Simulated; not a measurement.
# Mg6Ti3Ga5Cu3Si3: random occupations of a lattice, part 2 of 4

The task, for Mg6Ti3Ga5Cu3Si3: place the elements on a lattice in several ways and compare the relaxed cells.

DFT PBE, scalar-relativistic, plane waves, PAW. Earlier steps stand in the parts before.

### 5 The final cell at tighter settings

Input file input.yaml:

```yaml
crystal:
  lattice:
    - [-5.652152, 4.402951, -1.834787]
    - [-5.645023, -1.493238, 5.373935]
    - [1.530572, 3.831975, 4.804988]
  atoms:
    - { symbol: Mg, position: [0.0192386852, 0.982273326, 0.9355409376] }
    - { symbol: Mg, position: [0.6071551311, 0.177872993, 0.0631352638] }
    - { symbol: Mg, position: [0.6341830649, 0.7937795169, 0.2998121747] }
    - { symbol: Mg, position: [0.9375399841, 0.9720617619, 0.4312857011] }
    - { symbol: Mg, position: [0.2808339675, 0.272230726, 0.695730368] }
    - { symbol: Mg, position: [0.7233881428, 0.808764906, 0.7900935522] }
    - { symbol: Si, position: [0.5312057666, 0.556184854, 0.0590329125] }
    - { symbol: Si, position: [0.9962793562, 0.614438065, 0.1365766736] }
    - { symbol: Si, position: [0.7431159563, 0.2153828698, 0.6682399724] }
    - { symbol: Ti, position: [0.2689155683, 0.7004317931, 0.3138957994] }
    - { symbol: Ti, position: [0.1977266958, 0.6466361963, 0.8172818005] }
    - { symbol: Ti, position: [0.8890826277, 0.4032248022, 0.9104148261] }
    - { symbol: Cu, position: [0.3011830211, 0.3811876385, 0.1902291429] }
    - { symbol: Cu, position: [0.5395985545, 0.0993905609, 0.4768187473] }
    - { symbol: Cu, position: [0.3905544842, 0.8858501008, 0.9567942602] }
    - { symbol: Ga, position: [0.2415734692, 0.0983430119, 0.1797751136] }
    - { symbol: Ga, position: [0.8515136119, 0.3591253177, 0.3262165008] }
    - { symbol: Ga, position: [0.9867115768, 0.587539776, 0.5349081257] }
    - { symbol: Ga, position: [0.3234546701, 0.9082599648, 0.5795957957] }
    - { symbol: Ga, position: [0.5374376297, 0.5307483986, 0.6514183502] }
basis:
  ecutwfc: 420
kpoints:
  mp_grid: { grid: [5, 5, 6] }
hamiltonian:
  xc: pbe
scf:
  occupations: { method: gaussian, width: 0.1 }
  n_extra_bands: 10
output:
  forces: true
  stress: true
  eigenvalues: true
  populations: true
  dos:
    method: { smearing: { sigma: 0.1, scheme: gaussian } }
    projected: true
    de: 0.02
  write_density: true
  write_potential: true
  elf: true
  volumetric_format: npy
```

Command:

```sh
> dft run input.yaml --threads 4 --pin off --max-ram 9216MiB --backend cpu --events-out ev --progress --plain --runs-dir out
```

Standard output:

```text
Warning: RAYON_NUM_THREADS=4 ignored (pool sized by the plan → 4); use --threads N
scf.n_extra_bands = 10 over 115 filled bands (N_el = 230.0): the run solves 125 bands
Engine: dft, x86_64-unknown-linux-gnu
Pseudopotentials: kind: paw
Pseudopotential: Mg, paw, valence charge 10, recommended cutoff 420 eV (normal), Mg.paw
Pseudopotential: Si, paw, valence charge 4, recommended cutoff 420 eV (normal), Si.paw
Pseudopotential: Ti, paw, valence charge 12, recommended cutoff 420 eV (normal), Ti.paw
Pseudopotential: Cu, paw, valence charge 19, recommended cutoff 420 eV (normal), Cu.paw
Pseudopotential: Ga, paw, valence charge 13, recommended cutoff 420 eV (normal), Ga.paw
Functional definition: PBE
  parameter kappa = 0.804
  parameter beta = 0.06672455060314922
  exchange = pbe_x(kappa = kappa, mu = beta*pi^2/3)
  correlation = pbe_c(beta = beta)
Crystal: 20 atoms, lattice volume = 348.086 Å³
Basis set: ecut = 420 eV, 6819 PW (Γ), exchange–correlation on 100×108×90 points (8 copies of the dense FFT grid, shifted against one another)
Bands: 125, of which v1, the nominal top of the filled ones, is band 115 counted from 1 (114 counted from 0)
Symmetry: 1 space group operations
Space group: P1 (ITA 1), of the structure as read, at distance tolerance 7.0e-5 Å
k-points: 76 of 150 (time reversal used)
Non-local potential: Mg, projectors of the file, l = 0: 3, l = 1: 2, l = 2: 1
Non-local potential: Si, projectors of the file, l = 0: 2, l = 1: 2, l = 2: 2
Non-local potential: Ti, projectors of the file, l = 0: 3, l = 1: 2, l = 2: 3, l = 3: 1
Non-local potential: Cu, projectors of the file, l = 0: 3, l = 1: 2, l = 2: 3, l = 3: 1
Non-local potential: Ga, projectors of the file, l = 0: 2, l = 1: 2, l = 2: 3, l = 3: 1
PAW form: soft (Blöchl's): semilocal exchange-correlation on the pseudo side does not see the compensation charge
PAW one-centre angular grid: Mg, 110 points (default); XC on 64 Gauss nodes
PAW one-centre angular grid: Si, 110 points (default); XC on 64 Gauss nodes
PAW one-centre angular grid: Ti, 590 points (default); XC on 64 Gauss nodes
PAW one-centre angular grid: Cu, 590 points (default); XC on 64 Gauss nodes
PAW one-centre angular grid: Ga, 590 points (default); XC on 64 Gauss nodes
Initial density: superposition of atomic densities (neutral atoms: chi_scale 0, normalization atom), corrected by the library's trained network
Initial wavefunctions: pseudopotential atomic-orbital guess
Functional: x = pbe(κ = 0.804, μ = 0.2195149727645171), c = pbe(β = 0.06672455060314922)
SCF iter   1: F=—  HF=-59742.419998 eV  |F-HF|=—  |Δ(HF+E_count)|=         —  Δρ=4.10e-3  dr2=1.33e-1  ethr=1.77e-3  ⟨swp⟩=6.0  Hψ=34139  notcnv=0
preconditioner: auto → Kerker (q_TF=auto, 2.546 Å⁻¹)  [metal: Δε(μ)=0.004 eV  Ē_g=8.667 eV  σ=0.100 eV  W_gap=0.02  n_scr=96 (ndim 8)  ℏωp=23.0 eV  f_vac=0.000  D(μ)=10.91/eV (n_scr^D=78)]
SCF iter   2: F=—  HF=-59742.411765 eV  |F-HF|=—  |Δ(HF+E_count)|=   8.23e-3  Δρ=2.05e-3  dr2=3.63e-2  ethr=5.80e-5  ⟨swp⟩=2.0  Hψ=15092  notcnv=0
SCF iter   3: F=—  HF=-59742.409385 eV  |F-HF|=—  |Δ(HF+E_count)|=   2.38e-3  Δρ=2.07e-3  dr2=1.47e-2  ethr=1.58e-5  ⟨swp⟩=2.0  Hψ=15123  notcnv=0
SCF iter   4: F=—  HF=-59742.406984 eV  |F-HF|=—  |Δ(HF+E_count)|=   2.40e-3  Δρ=4.95e-4  dr2=1.55e-3  ethr=6.39e-6  ⟨swp⟩=2.0  Hψ=17293  notcnv=0
SCF iter   5: F=—  HF=-59742.406694 eV  |F-HF|=—  |Δ(HF+E_count)|=   2.90e-4  Δρ=1.38e-4  dr2=1.36e-4  ethr=6.72e-7  ⟨swp⟩=2.0  Hψ=12201  notcnv=0
SCF iter   6: F=—  HF=-59742.406670 eV  |F-HF|=—  |Δ(HF+E_count)|=   2.37e-5  Δρ=1.00e-4  dr2=3.38e-5  ethr=5.89e-8  ⟨swp⟩=2.0  Hψ=14452  notcnv=0
SCF iter   7: F=—  HF=-59742.406618 eV  |F-HF|=—  |Δ(HF+E_count)|=   5.24e-5  Δρ=4.02e-5  dr2=7.05e-6  ethr=1.47e-8  ⟨swp⟩=2.0  Hψ=17215  notcnv=0
SCF iter   8: F=—  HF=-59742.406618 eV  |F-HF|=—  |Δ(HF+E_count)|=   1.70e-7  Δρ=3.66e-5  dr2=3.87e-6  ethr=3.06e-9  ⟨swp⟩=2.0  Hψ=18012  notcnv=0
SCF iter   9: F=—  HF=-59742.406617 eV  |F-HF|=—  |Δ(HF+E_count)|=   6.70e-7  Δρ=1.46e-5  dr2=8.03e-7  ethr=1.68e-9  ⟨swp⟩=2.0  Hψ=18072  notcnv=0
SCF iter  10: F=-59742.406617 eV  HF=-59742.406617 eV  |F-HF|=4.39e-8  |Δ(HF+E_count)|=   1.41e-7  Δρ=3.34e-6  dr2=8.33e-8  ethr=4.35e-11  ⟨swp⟩=11.0  Hψ=75533  notcnv=0
SCF 1 converged in 10 iterations: F = -59742.406617 eV  dr2 = 8.33e-8
SCF converged after 10 iterations
Free energy (F): -59742.406617 eV
Harris-Foulkes:  -59742.406617 eV  (|F-HF|=4.39e-8)
Internal energy: -59742.350999 eV  (E = F + TS)
E sigma→0 (E₀):  -59742.378808 eV
Entropy (-TS):   -0.055618 eV (-2.781 meV/atom)
Fermi energy:    9.903537 eV
--- Per-component energies (eV) ---
  E_band       = -4093.453193
  E_kinetic    = 2870.476015
  E_local      = -39214.345868  (includes V_loc(G=0)·N_el)
  E_nonlocal   = 3951.594182
  E_hartree    = 16870.040603
  E_xc         = -1250.294573
  E_vxc        = -1372.511831  (∫ρ·V_xc dr)
  E_paw        = -21350.302888  (= ΣΔE_a)
  E_vpaw       = -4068.751836  (= ΣTr[D̂ρ^β])
  E_aug_tail   = 0.000618  (compensation charges beyond the density's cutoff)
  E_ewald      = -21619.519089
  E_smearing   = -0.055618  (= −TS)
  E_closure    = -0.000000  (closes the sum)
  Σ components = -59742.406617   (vs F -59742.406617, Δ=0.00e0)
--- Forces (eV/Å), atoms counted from 1 ---
  atom   1  Mg    -0.00751626    -0.02720251    -0.00809022
  atom   2  Mg    -0.00424978    -0.00421838    -0.02029871
  atom   3  Mg     0.00381178    -0.01434693    -0.00920141
  atom   4  Mg     0.00292063     0.01259030     0.02042195
  atom   5  Mg     0.00719884    -0.00613465    -0.01148162
  atom   6  Mg     0.00689847    -0.00446982     0.00726751
  atom   7  Si    -0.00599082     0.01543275    -0.00856600
  atom   8  Si    -0.00796524     0.02398546    -0.00181705
  atom   9  Si    -0.01370899     0.03680416     0.00266290
  atom  10  Ti    -0.00025049    -0.02514722    -0.04654593
  atom  11  Ti     0.00682093     0.02322719     0.00029900
  atom  12  Ti     0.05412268    -0.02841282     0.02972449
  atom  13  Cu    -0.00557674     0.00986609     0.00032230
  atom  14  Cu     0.00319097     0.02040909    -0.00661098
  atom  15  Cu    -0.02751179     0.02628039     0.01873254
  atom  16  Ga     0.00336403     0.00403162    -0.00868600
  atom  17  Ga     0.02530074    -0.03811296    -0.01811326
  atom  18  Ga     0.00981412    -0.01853819     0.03543022
  atom  19  Ga    -0.02717552    -0.02492756     0.01113680
  atom  20  Ga    -0.02343469     0.01884762     0.01346169
  max |Σ_I F_I| component: 6.29e-5 eV/Å
--- Stress (GPa, compression-positive) ---
       -0.089130       0.092575      -0.145349
        0.092575      -0.013794       0.037581
       -0.145349       0.037581       0.031241
  P = ⅓ Tr σ = -0.0239 GPa (-0.239 kbar)
--- Band table (eV; the first three rows and the last of 76) ---
  k-point 0: bands = ["-103.3126", "-103.1639", "-103.0901", "-66.2417", "-66.0221", "-66.0029", "-65.9579", "-65.8432", "-65.6506", "-60.7103", "-60.6915", "-60.6215", "-60.5656", "-60.5319", "-60.5307", "-60.4934", "-60.4583", "-60.3825", "-47.1344", "-46.9719", "-46.9423", "-33.0242", "-32.9912", "-32.9722", "-32.7972", "-32.7793", "-32.7714", "-32.7610", "-32.7531", "-32.7428", "-32.7294", "-32.7130", "-32.6942", "-32.6105", "-32.6014", "-32.5803", "-32.4249", "-32.4096", "-32.3794", "-23.4513", "-23.4032", "-23.3832", "-23.3279", "-23.2813", "-23.2521", "-23.2453", "-23.2302", "-23.1254", "-5.0571", "-5.0458", "-5.0258", "-5.0107", "-4.9911", "-4.9226", "-4.8488", "-4.8324", "-4.7943", "-4.7897", "-4.7724", "-4.7538", "-4.7386", "-4.7298", "-4.7182", "-4.7057", "-4.6941", "-4.6836", "-4.6786", "-4.6723", "-4.6677", "-4.6614", "-4.6517", "-4.6471", "-4.6195", "-0.4631", "1.2086", "1.5628", "1.8521", "3.1281", "3.6483", "3.9763", "4.2838", "4.7046", "4.8935", "5.3317", "5.4741", "5.8638", "6.0773", "6.1039", "6.2111", "6.2991", "6.3440", "6.3800", "6.4221", "6.4769", "6.5757", "6.5989", "6.6647", "6.7299", "6.7978", "6.8314", "6.9651", "7.2431", "7.3624", "7.6005", "7.8939", "8.0022", "8.1931", "8.2668", "8.6008", "8.8206", "9.1465", "9.2937", "9.4571", "9.6579", "9.7033", "9.7406", "10.2952", "10.4181", "10.6101", "10.7896", "10.8140", "10.9694", "11.0685", "11.3459", "11.5424"]
  k-point 1: bands = ["-103.3126", "-103.1639", "-103.0901", "-66.2417", "-66.0221", "-66.0029", "-65.9579", "-65.8432", "-65.6506", "-60.7103", "-60.6915", "-60.6215", "-60.5656", "-60.5319", "-60.5307", "-60.4934", "-60.4583", "-60.3825", "-47.1344", "-46.9717", "-46.9425", "-33.0242", "-32.9912", "-32.9722", "-32.7972", "-32.7792", "-32.7714", "-32.7610", "-32.7531", "-32.7428", "-32.7294", "-32.7130", "-32.6942", "-32.6105", "-32.6015", "-32.5803", "-32.4249", "-32.4096", "-32.3794", "-23.4513", "-23.4032", "-23.3832", "-23.3277", "-23.2815", "-23.2533", "-23.2384", "-23.2286", "-23.1329", "-5.0570", "-5.0455", "-5.0258", "-5.0104", "-4.9910", "-4.9234", "-4.8487", "-4.8329", "-4.7944", "-4.7897", "-4.7728", "-4.7533", "-4.7386", "-4.7296", "-4.7182", "-4.7055", "-4.6942", "-4.6835", "-4.6786", "-4.6724", "-4.6672", "-4.6613", "-4.6515", "-4.6471", "-4.6186", "-0.3716", "1.1419", "1.5620", "1.8579", "2.9678", "3.6733", "3.8752", "4.1209", "4.6232", "5.0243", "5.4166", "5.5176", "5.9368", "6.0980", "6.1564", "6.2298", "6.2858", "6.3234", "6.3994", "6.4471", "6.4830", "6.5829", "6.6143", "6.6892", "6.7298", "6.7721", "6.8696", "6.9492", "7.2068", "7.3299", "7.5488", "7.8200", "7.9144", "8.1275", "8.3495", "8.6448", "8.7932", "9.2385", "9.3836", "9.5270", "9.7081", "9.7774", "9.9347", "10.2562", "10.5086", "10.6556", "10.8311", "10.8719", "11.0251", "11.0937", "11.4668", "11.5615"]
  k-point 2: bands = ["-103.3126", "-103.1639", "-103.0901", "-66.2417", "-66.0221", "-66.0029", "-65.9579", "-65.8432", "-65.6506", "-60.7103", "-60.6915", "-60.6215", "-60.5656", "-60.5319", "-60.5307", "-60.4934", "-60.4583", "-60.3825", "-47.1344", "-46.9712", "-46.9430", "-33.0242", "-32.9912", "-32.9722", "-32.7972", "-32.7792", "-32.7714", "-32.7610", "-32.7531", "-32.7428", "-32.7293", "-32.7129", "-32.6942", "-32.6105", "-32.6016", "-32.5804", "-32.4249", "-32.4096", "-32.3794", "-23.4513", "-23.4032", "-23.3832", "-23.3275", "-23.2816", "-23.2539", "-23.2347", "-23.2122", "-23.1527", "-5.0567", "-5.0448", "-5.0258", "-5.0099", "-4.9908", "-4.9251", "-4.8485", "-4.8338", "-4.7945", "-4.7897", "-4.7736", "-4.7522", "-4.7386", "-4.7293", "-4.7182", "-4.7053", "-4.6944", "-4.6834", "-4.6784", "-4.6725", "-4.6664", "-4.6612", "-4.6511", "-4.6469", "-4.6167", "-0.1119", "0.8497", "1.5806", "1.8810", "2.9549", "3.4781", "3.6026", "3.9976", "4.6595", "5.0664", "5.3800", "5.7129", "5.9337", "6.0562", "6.1622", "6.2253", "6.2935", "6.3487", "6.3916", "6.4216", "6.5269", "6.5680", "6.6332", "6.6635", "6.6939", "6.7955", "6.8948", "7.0407", "7.1673", "7.3954", "7.4973", "7.7603", "7.9783", "8.2066", "8.6047", "8.7305", "9.0234", "9.1696", "9.3268", "9.5965", "9.7427", "9.9481", "10.0800", "10.2819", "10.5424", "10.6757", "10.8305", "11.0356", "11.2816", "11.4861", "11.5379", "11.7430"]
  k-point 75: bands = ["-103.3126", "-103.1639", "-103.0901", "-66.2417", "-66.0221", "-66.0029", "-65.9579", "-65.8432", "-65.6506", "-60.7103", "-60.6915", "-60.6215", "-60.5656", "-60.5319", "-60.5307", "-60.4934", "-60.4583", "-60.3825", "-47.1344", "-46.9717", "-46.9425", "-33.0242", "-32.9912", "-32.9722", "-32.7972", "-32.7793", "-32.7714", "-32.7610", "-32.7531", "-32.7428", "-32.7294", "-32.7130", "-32.6942", "-32.6105", "-32.6015", "-32.5803", "-32.4249", "-32.4096", "-32.3794", "-23.4513", "-23.4032", "-23.3831", "-23.3277", "-23.2815", "-23.2533", "-23.2385", "-23.2286", "-23.1329", "-5.0571", "-5.0455", "-5.0258", "-5.0104", "-4.9911", "-4.9232", "-4.8484", "-4.8323", "-4.7943", "-4.7894", "-4.7735", "-4.7502", "-4.7415", "-4.7288", "-4.7198", "-4.7048", "-4.6925", "-4.6860", "-4.6756", "-4.6717", "-4.6666", "-4.6620", "-4.6535", "-4.6483", "-4.6184", "-0.0236", "0.5872", "1.3339", "2.0258", "3.1726", "3.5128", "3.6803", "4.3121", "4.8266", "5.0763", "5.4839", "5.7702", "5.8488", "6.0183", "6.0882", "6.1658", "6.2831", "6.3225", "6.4019", "6.4781", "6.5209", "6.5846", "6.6469", "6.7096", "6.7648", "6.8958", "6.9425", "7.0548", "7.1351", "7.2978", "7.5937", "7.8364", "8.0043", "8.3117", "8.4857", "8.6030", "8.8180", "9.0952", "9.2835", "9.4477", "9.6795", "9.7879", "10.0042", "10.0783", "10.1963", "10.5652", "10.6713", "10.8707", "11.0910", "11.2211", "11.2640", "11.4837"]
--- Löwdin populations: 20 sites ---
  site symbol       q [e]
     0     Mg      8.7664
     1     Mg      8.8837
     2     Mg      8.8255
     3     Mg      8.7708
     4     Mg      8.7301
     5     Mg      8.8040
     6     Si      4.6676
     7     Si      4.6602
     8     Si      4.9655
     9     Ti     11.5831
    10     Ti     11.6366
    11     Ti     11.5411
    12     Cu     18.5411
    13     Cu     18.7055
    14     Cu     18.6094
    15     Ga     14.3364
    16     Ga     13.4823
    17     Ga     14.1617
    18     Ga     14.2232
    19     Ga     13.7608
  spilling = 0.010197 (of n_electrons = 230.000000)
```

It took 2.4 min on 4 threads of Intel Xeon Platinum 8375C at 2.90GHz (Ice Lake), shared host; peak memory 2.8 GiB.

Per atom:

| atom | Löwdin electrons |
| --- | --- |
| Mg1 | 8.77 |
| Mg2 | 8.88 |
| Mg3 | 8.83 |
| Mg4 | 8.77 |
| Mg5 | 8.73 |
| Mg6 | 8.80 |
| Si7 | 4.67 |
| Si8 | 4.66 |
| Si9 | 4.97 |
| Ti10 | 11.58 |
| Ti11 | 11.64 |
| Ti12 | 11.54 |
| Cu13 | 18.54 |
| Cu14 | 18.71 |
| Cu15 | 18.61 |
| Ga16 | 14.34 |
| Ga17 | 13.48 |
| Ga18 | 14.16 |
| Ga19 | 14.22 |
| Ga20 | 13.76 |

The Löwdin counts miss 2.35 of the 230 electrons, which the atomic orbitals do not span, so they are no charges.

From dos.tsv and pdos.tsv, broadened by 0.1 eV: states an atom by window (eV from the Fermi level), up to where the solved bands end:

| from | to | total | Cu 3d | Ti 3d | Ga 4p | Si 3p | Ga 4s |
| --- | --- | --- | --- | --- | --- | --- | --- |
| -8 | -7 | 0.087 | 0.002 | 0.002 | 0.013 | 0.005 | 0.030 |
| -7 | -6 | 0.247 | 0.008 | 0.010 | 0.035 | 0.038 | 0.086 |
| -6 | -5 | 0.191 | 0.013 | 0.010 | 0.031 | 0.038 | 0.045 |
| -5 | -4 | 0.351 | 0.089 | 0.017 | 0.073 | 0.072 | 0.019 |
| -4 | -3 | 1.342 | 1.016 | 0.036 | 0.094 | 0.089 | 0.021 |
| -3 | -2 | 0.610 | 0.257 | 0.054 | 0.114 | 0.089 | 0.020 |
| -2 | -1 | 0.494 | 0.052 | 0.106 | 0.129 | 0.101 | 0.018 |
| -1 | 0 | 0.509 | 0.022 | 0.212 | 0.100 | 0.051 | 0.014 |
| 0 | 1 | 0.542 | 0.011 | 0.285 | 0.073 | 0.039 | 0.015 |

The projections are the largest ones alone and need not add up to the total; deeper states lie under the table's range.

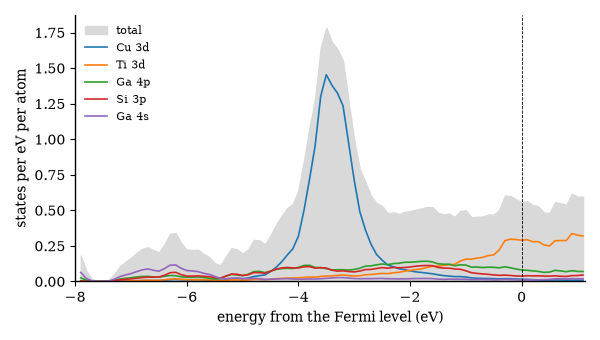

Total and projected density of states; the dashed line is the Fermi level, which lies in the gap where there is one.

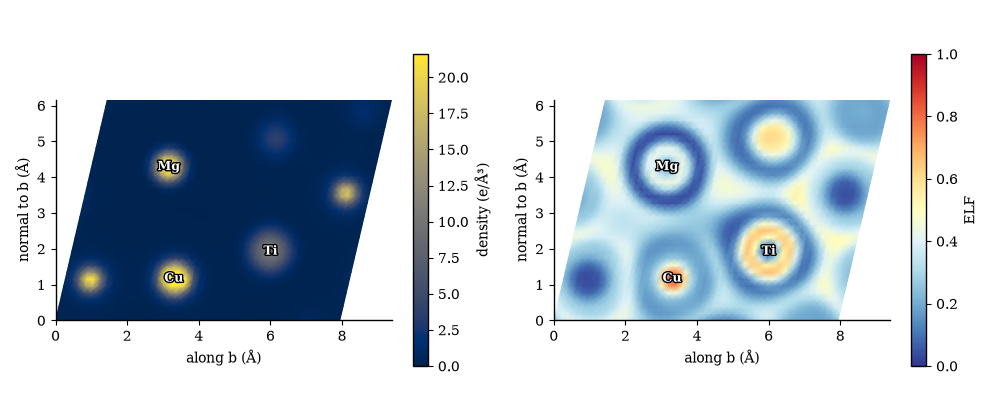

Density (left) and ELF (right) in a lattice plane of the grid's cell (edges 7.94 and 6.33 Å, at 0.281 of the third edge), which holds Mg and Ti and Cu. Only atoms in the plane are labelled; the density scale stops at 21.61 e/Å³. Both are smooth fields of the valence electrons: close to the nuclei they are not physical.

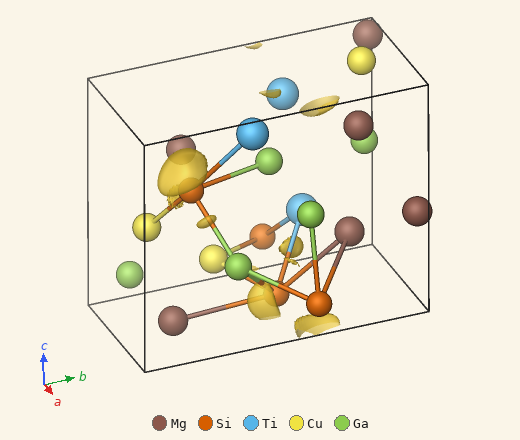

Surface of ELF = 0.79, drawn in one cell.

The highest ELF values outside the cores: 0.85 on the Si–Mg line, 1.1 Å from Si; 0.85 beside Si, off the lines to its neighbours, 1.1 Å from Si; 0.83 on the Si–Ga line, 0.9 Å from Si.

In this step's main run the largest force is 0.07 eV/Å and the pressure 0.0 GPa.

Neighbours within 1.2 times the sum of the covalent radii:

| atom → neighbour | mean count | mean length (Å) | spread (Å) |
| --- | --- | --- | --- |
| Mg → Mg | 3.67 | 3.17 | 0.08 |
| Mg → Si | 1.50 | 2.86 | 0.12 |
| Mg → Ti | 1.83 | 3.13 | 0.13 |
| Mg → Cu | 1.83 | 2.77 | 0.17 |
| Mg → Ga | 2.50 | 2.96 | 0.11 |
| Si → Mg | 3.00 | 2.86 | 0.12 |
| Si → Ti | 2.33 | 2.70 | 0.10 |
| Si → Cu | 1.33 | 2.46 | 0.04 |
| Si → Ga | 2.00 | 2.58 | 0.10 |
| Ti → Mg | 3.67 | 3.13 | 0.13 |
| Ti → Si | 2.33 | 2.70 | 0.10 |
| Ti → Ti | 2.00 | 3.28 | 0.07 |
| Ti → Cu | 1.67 | 2.92 | 0.28 |
| Ti → Ga | 3.67 | 2.78 | 0.18 |
| Cu → Mg | 3.67 | 2.77 | 0.17 |
| Cu → Si | 1.33 | 2.46 | 0.04 |
| Cu → Ti | 1.67 | 2.92 | 0.28 |
| Cu → Cu | 0.67 | 2.72 | 0.00 |
| Cu → Ga | 1.67 | 2.53 | 0.18 |
| Ga → Mg | 3.00 | 2.96 | 0.11 |
| Ga → Si | 1.20 | 2.58 | 0.10 |
| Ga → Ti | 2.20 | 2.78 | 0.18 |
| Ga → Cu | 1.00 | 2.53 | 0.18 |
| Ga → Ga | 1.20 | 2.79 | 0.13 |

Coordination numbers: Mg 10-fold × 2, 11-fold × 1, 12-fold × 2, 13-fold × 1; Si 7-fold × 1, 9-fold × 1, 10-fold × 1; Ti 13-fold × 2, 14-fold × 1; Cu 9-fold × 3; Ga 6-fold × 1, 8-fold × 1, 9-fold × 1, 10-fold × 2.

| Quantity | Value |
| --- | --- |
| formation energy from the elements (eV/atom) | -0.126 |
| volume (Å³/atom) | 17.40 |
| gap on the mesh (eV) | 0.00 |
| mean shift from the ideal sites (Å) | 0.88 |

[end of part 2 of 4]
